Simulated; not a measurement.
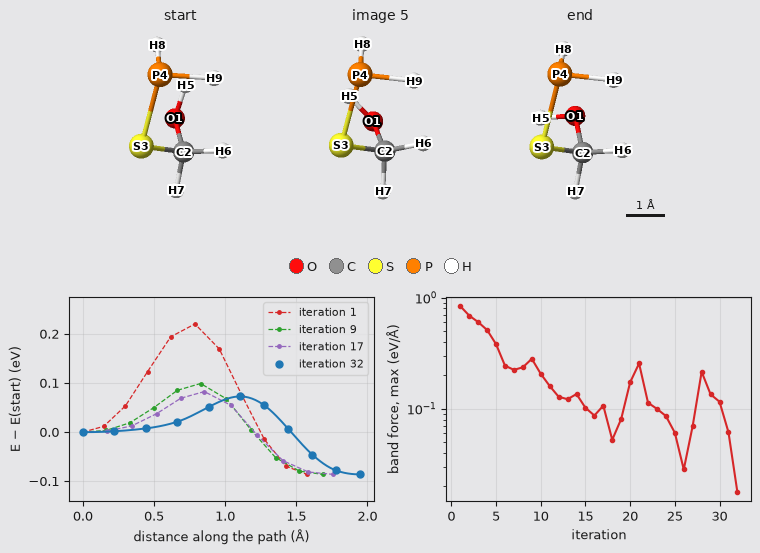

A nudged-elastic-band calculation for CH₅OPS. Images are numbered from 0 (start) to 10 (end). The plot follows the band through its iterations. The picture is a ball-and-stick view, seen from a free direction.

Computed with RKS PBE0/def2-SVP.

Input file:
```yaml
crystal:
  periodic: [false, false, false]
  atoms:
    - { symbol: O, position_ang: [-0.354424, 0.487461, -1.498174] }
    - { symbol: C, position_ang: [0.632174, 0.744821, -0.572855] }
    - { symbol: S, position_ang: [1.370009, -0.732868, 0.249033] }
    - { symbol: P, position_ang: [-0.233517, -1.518078, 1.380814] }
    - { symbol: H, position_ang: [-1.145346, 0.192781, -1.031893] }
    - { symbol: H, position_ang: [0.309385, 1.432996, 0.230849] }
    - { symbol: H, position_ang: [1.483858, 1.199287, -1.101489] }
    - { symbol: H, position_ang: [-1.247099, -1.55066, 0.366835] }
    - { symbol: H, position_ang: [-0.726541, -0.30204, 1.95968] }
basis:
  gaussian: { orbitals: def2-SVP }
hamiltonian:
  xc: pbe0
neb:
  order_check: false
  images: 9
  f_tol: 0.05
  max_iterations: 60
  initial_path: idpp
  optimiser: fire
  climbing: immediate
  final_atoms:
    - { symbol: O, position_ang: [-0.67232458, 0.5860398, -1.1987235] }
    - { symbol: C, position_ang: [0.50374344, 0.76286124, -0.49596964] }
    - { symbol: S, position_ang: [1.25598293, -0.78309437, 0.15138887] }
    - { symbol: P, position_ang: [-0.2629399, -1.56751008, 1.41313709] }
    - { symbol: H, position_ang: [-0.49271035, -0.00411741, -1.94095563] }
    - { symbol: H, position_ang: [0.28834328, 1.43452988, 0.34839525] }
    - { symbol: H, position_ang: [1.31696428, 1.20991308, -1.09986712] }
    - { symbol: H, position_ang: [-1.37197806, -1.26674803, 0.56435023] }
    - { symbol: H, position_ang: [-0.47658203, -0.41817411, 2.24104446] }
```

Run as
```bash
dft run input.yaml --threads 1 --pin off --max-ram 2048MiB --backend cpu --events-out ev --progress --plain --runs-dir out
```

### How did the profile develop, and is the result final?

The run is converged, with reservations. The band converged in 32 iterations. The largest component of the band force went from 0.84 to 0.018 eV/Å. The climbing image converged on the top of the path. Its curvatures weren't checked. The first iteration put the highest image at 0.220 eV. The highest point, image 5, lies 0.073 eV above the start and 0.159 eV above the end; the end is at −0.086 eV relative to the start.

Timing: the PBE0/def2-SVP path search behind this (9 atoms in its input) needed 6.5 min of wall time on one thread of AMD EPYC 9R45 (Zen 5), with a peak memory of 0.21 GiB. The host was shared with other jobs. The program was a development build.
